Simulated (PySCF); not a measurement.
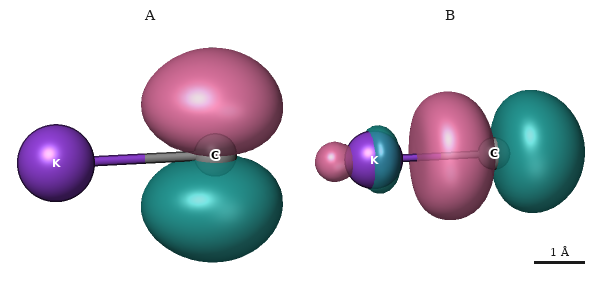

KC (quartet). Two frontier α-spin orbitals, each drawn at the value that holds 80 % of its norm (teal and pink are the two phases), in no order; of a degenerate pair one member is drawn.

Theory: PBE0/6-311G(d,p), non-relativistic, at a bond length of 2.518 Å in PySCF 2.14.0.

> Label each orbital by symmetry, say whether it is occupied, and order them by energy.

Orbital B: σ, occupied in this spin, −4.09 eV; mainly on C (85 %).
Orbital A: π, occupied in this spin, −3.98 eV; mainly on C (95 %).
